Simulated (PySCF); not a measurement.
## Geometry relaxation, with input and output: Si3PH8SOF

Si3PH8SOF, SMILES O[Si](F)(P[SiH3])S[SiH3], computed with PBE0-D3(BJ)/def2-SVP geometry optimisation, gas phase (PySCF 2.14.0).

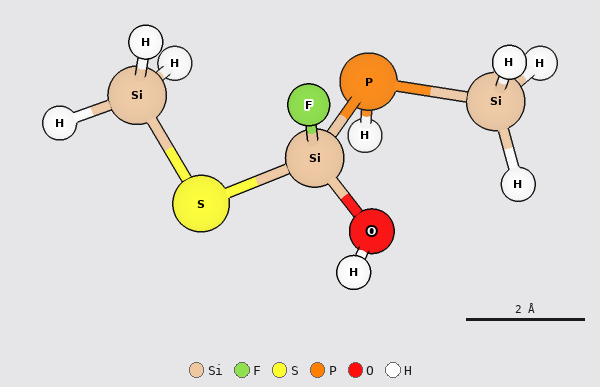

Fig. 1: The structure as given in the input (ball-and-stick view, seen at a tilt).

## Input
```
{"job": {"xc": "PBE0", "basis": "def2-SVP", "d3": "d3bj", "grid": 2, "kind": "geom", "shake": 0.01}, "charge": 0, "multiplicity": 1}
Si     0.132908     0.663933    -0.435297
F      0.705032     1.779834     0.590966
S      1.696286     0.198863    -1.777379
Si     3.118997    -0.756547    -0.417659
P     -0.674971    -0.945546     0.828237
Si    -2.717953    -0.097350     1.204265
O     -1.034478     1.445919    -1.271086
H      3.417606     0.185728     0.647244
H      4.210232    -1.027594    -1.270578
H      2.431278    -1.964025     0.097333
H     -1.036752    -1.760098    -0.206125
H     -2.536278     1.052614     2.093755
H     -3.463912    -1.170417     1.876582
H     -3.436949     0.284135    -0.007939
H     -0.821971     2.085180    -1.937649
```

The first line tells a small driver script what to run in PySCF; the rest is the geometry in Å.

Hardware: 1 CPU thread, shared host.

Command:
```bash
OMP_NUM_THREADS=1 python <driver script> task.json out
```

## Output
```
step   0  E = -1786.62574451  max force = 0.038643
step   1  E = -1786.63447434  max force = 0.004706
step   2  E = -1786.63499732  max force = 0.002086
step   3  E = -1786.63509104  max force = 0.000923
step   4  E = -1786.63516356  max force = 0.001200
step   5  E = -1786.63524806  max force = 0.002265
step   6  E = -1786.63532421  max force = 0.002132
step   7  E = -1786.63537231  max force = 0.001069
step   8  E = -1786.63539419  max force = 0.000447
step   9  E = -1786.63539946  max force = 0.000214
optimisation converged
```

## Trajectory as extended XYZ (Å, eV, eV/Å), 7 of the 10 frames kept, from step=0 to step=9
```
15
Properties=species:S:1:pos:R:3:forces:R:3 step=0 energy=-48616.56281
Si    0.1329    0.6639   -0.4353    0.1484   0.7134  -0.1045
F     0.7050    1.7798    0.5910    0.2367   0.0031   0.4181
S     1.6963    0.1989   -1.7774    0.2470  -0.3345  -0.0632
Si    3.1190   -0.7565   -0.4177   -1.9871   0.3510   0.0239
P    -0.6750   -0.9456    0.8282    0.6484   0.4018   1.2528
Si   -2.7180   -0.0974    1.2043    0.2269  -0.1286  -0.0850
O    -1.0345    1.4459   -1.2711   -0.7589  -0.6133   0.1963
H     3.4176    0.1857    0.6472    0.2944   0.3377   0.5880
H     4.2102   -1.0276   -1.2706    1.3906  -0.4259  -0.8319
H     2.4313   -1.9640    0.0973    0.1785  -0.2203   0.1556
H    -1.0368   -1.7601   -0.2061   -0.3801  -0.8933  -1.1658
H    -2.5363    1.0526    2.0938    0.0146   0.3886   0.3131
H    -3.4639   -1.1704    1.8766   -0.2385  -0.2910   0.2848
H    -3.4369    0.2841   -0.0079   -0.2859   0.1880  -0.4844
H    -0.8220    2.0852   -1.9377    0.2650   0.5233  -0.4978
15
Properties=species:S:1:pos:R:3:forces:R:3 step=2 energy=-48616.81459
Si    0.1686    0.7533   -0.4247   -0.0020  -0.1073   0.0235
F     0.8930    1.8019    0.5813    0.0331   0.0383  -0.0246
S     1.5971   -0.0043   -1.8151    0.0033   0.0381   0.0007
Si    2.9921   -0.9456   -0.4580   -0.0042   0.0092   0.0148
P    -0.6534   -0.8649    0.8702   -0.0179  -0.0210  -0.0047
Si   -2.7135    0.0200    1.2080   -0.0213   0.0275   0.0200
O    -1.0062    1.5452   -1.2609   -0.0358   0.0074  -0.0137
H     3.3369   -0.0254    0.6617   -0.0122  -0.0006   0.0010
H     4.1944   -1.2384   -1.2851    0.0169  -0.0044  -0.0116
H     2.4270   -2.2133    0.0860   -0.0013  -0.0025  -0.0035
H    -1.0318   -1.6882   -0.2345    0.0123   0.0248  -0.0045
H    -2.5352    1.2245    2.0707    0.0091   0.0026  -0.0124
H    -3.5054   -1.0033    1.9543    0.0044   0.0024  -0.0021
H    -3.4327    0.3902   -0.0434    0.0032  -0.0194  -0.0079
H    -0.7465    2.2165   -1.9010    0.0121   0.0051   0.0248
15
Properties=species:S:1:pos:R:3:forces:R:3 step=3 energy=-48616.81714
Si    0.1663    0.7375   -0.4186    0.0215  -0.0173   0.0205
F     0.8961    1.7926    0.5774    0.0281   0.0183   0.0101
S     1.5976    0.0008   -1.8164   -0.0073   0.0025  -0.0077
Si    2.9968   -0.9419   -0.4644    0.0195   0.0007  -0.0131
P    -0.6590   -0.8751    0.8799    0.0079  -0.0113   0.0114
Si   -2.7150    0.0259    1.2044   -0.0139   0.0274  -0.0094
O    -1.0123    1.5350   -1.2450   -0.0475  -0.0268  -0.0184
H     3.3160   -0.0332    0.6719   -0.0031  -0.0027   0.0006
H     4.2115   -1.2073   -1.2874   -0.0241   0.0069   0.0198
H     2.4431   -2.2248    0.0556    0.0034  -0.0046  -0.0023
H    -1.0371   -1.6951   -0.2255    0.0018  -0.0025  -0.0254
H    -2.5275    1.2450    2.0436    0.0018   0.0043  -0.0050
H    -3.5133   -0.9803    1.9659    0.0029   0.0000   0.0089
H    -3.4278    0.3744   -0.0568   -0.0025  -0.0160   0.0004
H    -0.7510    2.2148   -1.8749    0.0114   0.0211   0.0095
15
Properties=species:S:1:pos:R:3:forces:R:3 step=4 energy=-48616.81911
Si    0.1669    0.7268   -0.4098    0.0339   0.0617   0.0149
F     0.9040    1.7877    0.5766    0.0041  -0.0078   0.0181
S     1.5966    0.0097   -1.8185   -0.0130  -0.0247  -0.0113
Si    2.9959   -0.9409   -0.4720    0.0194  -0.0054  -0.0198
P    -0.6577   -0.8826    0.8913    0.0086  -0.0130   0.0176
Si   -2.7134    0.0312    1.1959    0.0026   0.0113  -0.0226
O    -1.0214    1.5248   -1.2240   -0.0247  -0.0381  -0.0184
H     3.2844   -0.0519    0.6877    0.0023  -0.0022   0.0010
H     4.2250   -1.1710   -1.2851   -0.0307   0.0092   0.0256
H     2.4557   -2.2431    0.0133    0.0046  -0.0038  -0.0021
H    -1.0318   -1.7028   -0.2151    0.0006  -0.0092  -0.0255
H    -2.5205    1.2752    1.9957   -0.0045   0.0050  -0.0006
H    -3.5109   -0.9514    1.9882    0.0018   0.0024   0.0153
H    -3.4261    0.3372   -0.0760   -0.0072  -0.0106   0.0030
H    -0.7621    2.2192   -1.8387    0.0022   0.0253   0.0046
15
Properties=species:S:1:pos:R:3:forces:R:3 step=6 energy=-48616.82348
Si    0.1800    0.7356   -0.3871    0.0089   0.1096  -0.0043
F     0.9273    1.8095    0.5799   -0.0395  -0.0345   0.0007
S     1.5929    0.0442   -1.8243   -0.0140  -0.0391   0.0016
Si    2.9697   -0.9569   -0.4901   -0.0081  -0.0118  -0.0060
P    -0.6250   -0.8762    0.9226   -0.0105  -0.0149   0.0019
Si   -2.6983    0.0299    1.1636    0.0339  -0.0246  -0.0025
O    -1.0412    1.5198   -1.1721    0.0595  -0.0137  -0.0112
H     3.1723   -0.1447    0.7417    0.0058   0.0010   0.0018
H     4.2402   -1.0906   -1.2557    0.0019   0.0042   0.0041
H     2.4562   -2.3081   -0.1233    0.0005   0.0013  -0.0017
H    -0.9678   -1.7128   -0.1832    0.0052   0.0008  -0.0007
H    -2.5226    1.3621    1.8100   -0.0122   0.0019   0.0022
H    -3.4592   -0.8695    2.0814   -0.0029   0.0081   0.0091
H    -3.4368    0.1577   -0.1231   -0.0043   0.0036  -0.0027
H    -0.8033    2.2681   -1.7307   -0.0241   0.0080   0.0079
15
Properties=species:S:1:pos:R:3:forces:R:3 step=8 energy=-48616.82539
Si    0.1868    0.7637   -0.3914   -0.0192  -0.0051  -0.0032
F     0.9221    1.8396    0.5796   -0.0015   0.0041  -0.0046
S     1.5954    0.0525   -1.8232    0.0029   0.0012   0.0068
Si    2.9501   -0.9741   -0.4854   -0.0067  -0.0005   0.0044
P    -0.6018   -0.8583    0.9193   -0.0001   0.0009  -0.0080
Si   -2.6864    0.0162    1.1598    0.0019  -0.0088   0.0082
O    -1.0360    1.5378   -1.1814    0.0230  -0.0010  -0.0031
H     3.1422   -0.1801    0.7601   -0.0006  -0.0002   0.0003
H     4.2310   -1.1018   -1.2336    0.0078  -0.0008  -0.0055
H     2.4262   -2.3280   -0.1450   -0.0006   0.0002  -0.0012
H    -0.9288   -1.7016   -0.1863   -0.0022   0.0043   0.0040
H    -2.5364    1.3684    1.7706    0.0020   0.0006  -0.0022
H    -3.4249   -0.8680    2.1105   -0.0019   0.0007  -0.0039
H    -3.4395    0.0971   -0.1229    0.0018   0.0029  -0.0015
H    -0.8155    2.3047   -1.7211   -0.0066   0.0014   0.0094
15
Properties=species:S:1:pos:R:3:forces:R:3 step=9 energy=-48616.82553
Si    0.1863    0.7646   -0.3929   -0.0110  -0.0106  -0.0003
F     0.9190    1.8411    0.5792    0.0034   0.0060  -0.0007
S     1.5972    0.0529   -1.8221    0.0031   0.0034   0.0038
Si    2.9497   -0.9754   -0.4835   -0.0017   0.0008   0.0014
P    -0.6015   -0.8589    0.9164    0.0032   0.0012  -0.0047
Si   -2.6853    0.0151    1.1599   -0.0025  -0.0008   0.0047
O    -1.0350    1.5385   -1.1842    0.0068  -0.0035  -0.0055
H     3.1405   -0.1824    0.7630   -0.0005  -0.0008   0.0004
H     4.2320   -1.1024   -1.2303    0.0017  -0.0005  -0.0018
H     2.4250   -2.3295   -0.1453   -0.0002  -0.0005  -0.0006
H    -0.9294   -1.7008   -0.1896   -0.0025   0.0012   0.0006
H    -2.5341    1.3672    1.7707    0.0017  -0.0004  -0.0009
H    -3.4245   -0.8686    2.1104   -0.0010  -0.0008  -0.0033
H    -3.4387    0.0979   -0.1226    0.0010   0.0015  -0.0006
H    -0.8166    2.3089   -1.7197   -0.0015   0.0038   0.0074
```

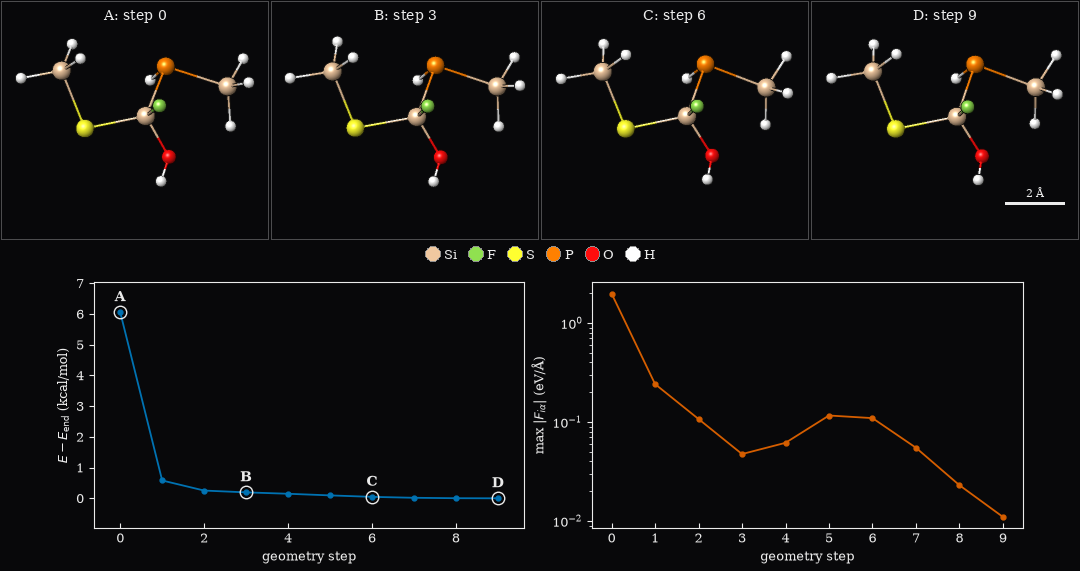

Fig. 2: Frames of the relaxation (ball-and-stick view, seen at a tilt) above the curves, on which the letters mark them (steps are counted from 0).

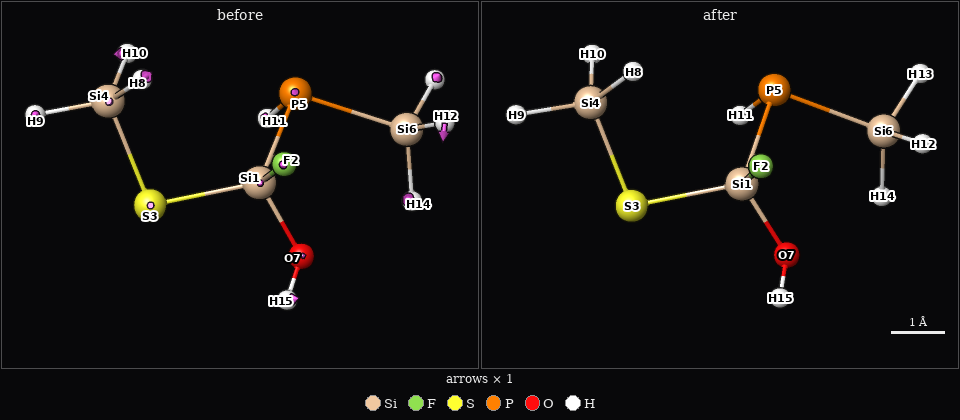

Fig. 3: Before (left) and after (right) the relaxation, at one scale (ball-and-stick view, seen at a tilt). The pink arrows give the displacements, at true length. The energy falls by 6.06 kcal/mol in 9 geometry steps. The largest force component goes from 2 to 0.011 eV/Å. H12 moves most after the best rigid fit: 0.40 Å. By element the largest moves are H 0.40 Å, F 0.16 Å, P 0.16 Å, Si 0.15 Å, S 0.13 Å, O 0.11 Å. Among the contacts that change: Si4–H9 1.411 → 1.489 Å, P5–H11 1.365 → 1.428 Å, Si4–H8 1.453 → 1.490 Å, Si1–P5 2.200 → 2.230 Å. Among the angles that change: S3–Si1–P5 118.4° → 112.6°, S3–Si4–H10 105.7° → 110.6°, H9–Si4–H10 114.4° → 109.8°. (Atoms are counted from 1 in the order of the input.)

## Key numbers

| quantity | value |
| --- | --- |
| outcome | converged |
| total energy | −1786.635399 hartree |
| dipole moment | 0.89 D |
| point group | C1 |
| wall time | 3 min |
| peak memory | 0.82 GiB |

Hardware: one thread of Arm Neoverse V1. The machine was shared with other jobs.
